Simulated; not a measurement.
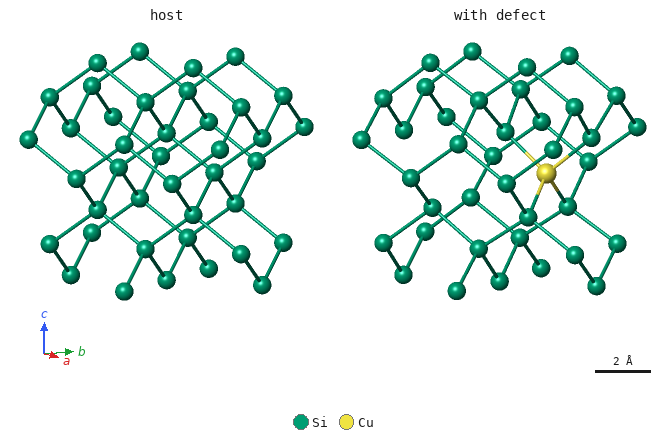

Left: perfect Si. Right: the same region with a pair of point defects, after relaxing the atoms in a supercell of 64 sites. The picture is a ball-and-stick view of the atoms within 5.7 Å of one point, seen slightly off an axis.

Theory: DFT, PBEsol, PAW, plane waves. (plane-wave cutoff 420 eV; k-point mesh 1 × 1 × 1; mesh shifted by (0.25, 0.25, 0.25); collinear spin) Fermi-Dirac smearing of 0.01 eV. A uniform background neutralises the charged cell. The axes drawn are those of the host's conventional cell.

Which defect is it?

Answer. A silicon atom is replaced by copper and a silicon atom is taken out (a vacancy), the two sites 3.8 Å apart.

The charge state of the cell is +1.

How does the lattice respond?

Answer. In the host the Si atom has 4 Si at 2.35 Å; the Cu atom ends with 4 Si at 2.20 to 2.30 Å. Around the empty Si site the host had 4 Si at 2.35 Å; after relaxation the nearest atoms are 4 Si at 2.17 to 2.58 Å. Of the host's atoms, a silicon atom moves furthest from its site, by 0.24 Å. The Cu atom itself moves 0.06 Å from where it was put. The cell ends without a net magnetic moment.

Limits of the set-up: the cell is charged, on a uniform background, and energies carry no finite-size correction.

Run time: the PBEsol relaxation behind this (63 atoms in its input) took 13 s of wall time on one NVIDIA GB300 GPU, with 8 threads of Arm Neoverse V2. Command: `dft run in.yaml --threads 8 --pin off --max-ram 118750MiB --runs-dir r --events-out ev --progress --plain --backend cuda --devices 0,`. The machine was shared, and the program was a development build.
